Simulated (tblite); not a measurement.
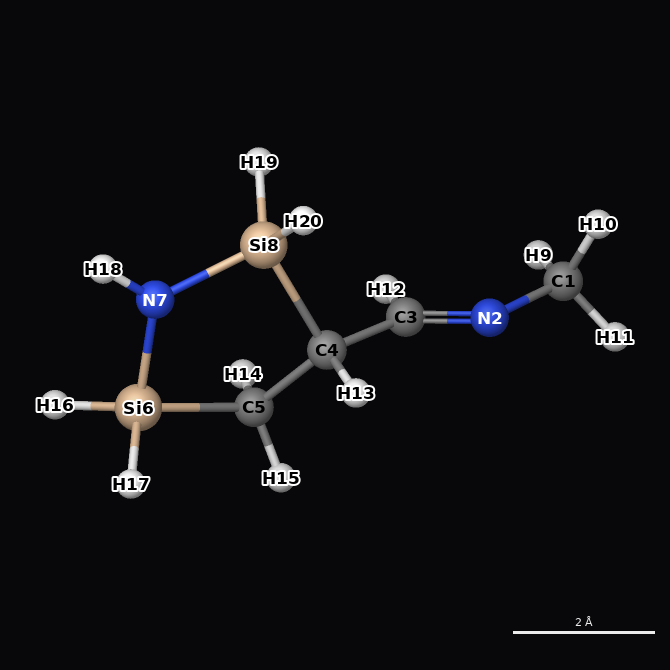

The atoms are numbered. The geometry was computed by an optimisation with GFN2-xTB. A GFN2-xTB frequency run at this geometry shows a minimum.

List the bonds and their lengths. Leave out bonds to hydrogen.

| bond | length (Å) | order |
| --- | --- | --- |
| C1–N2 | 1.429 | single |
| N2–C3 | 1.257 | double |
| C3–C4 | 1.473 | single |
| C4–C5 | 1.533 | single |
| C4–Si8 | 1.919 | single |
| C5–Si6 | 1.900 | single |
| Si6–N7 | 1.738 | single |
| N7–Si8 | 1.731 | single |

Time and hardware: the GFN2-xTB harmonic vibrations run behind this (20 atoms in its input) needed 1.6 s of wall time on one thread of Arm Neoverse N1, with a peak memory of 0.18 GiB. The host was shared with other jobs.
